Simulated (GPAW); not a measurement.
# Charge redistribution in ZnSiP₂

ZnSiP₂ in the tetragonal space group I4̄2d; a = 5.430 Å and c = 10.522 Å. The map shows the electron density less that of free, spherical, neutral atoms set at the same places, in a plane through a P atom and its nearest Si neighbour. It comes from a PBE density from GPAW (a 450 eV cutoff and 4 × 4 × 4 k-points). The geometry is the one relaxed with PBE. Red marks more electrons than in the free atoms, blue fewer; grey discs hide the 0.65 Å about each nucleus in or near the plane.

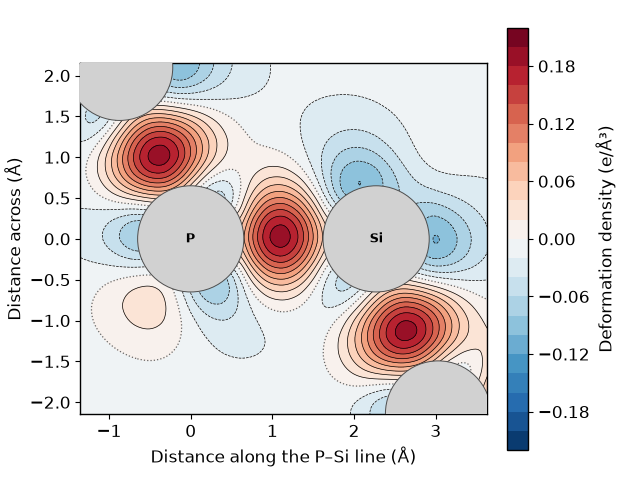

## Read from the plot

1. Does electron density gather or thin out halfway between P and Si?
2. What would the map show for atoms that didn't interact?
3. How far apart are P and Si?

## Answers

1. It gathers: the map stands at 0.203 e/Å³ there.
2. Zero everywhere, since the free atoms' density is taken off.
3. 2.27 Å, read along the horizontal axis.

Such a ridge between two nuclei is what a covalent bond looks like: electrons are shared there. Counted over the region closer to an atom than to any other, the charges are P −0.18 e, Si +0.14 e and Zn +0.21 e (positive where electrons were lost). Charges counted in this way are much smaller than oxidation numbers.

Unless a measurement is named, the values are calculated.

The run (GPAW, SCF and density, PBE, ZnSiP2, 8 atoms, k-mesh 4×4×4, cutoff 450 eV) took 14 s on 4 MPI ranks of Arm Neoverse V2, shared host.
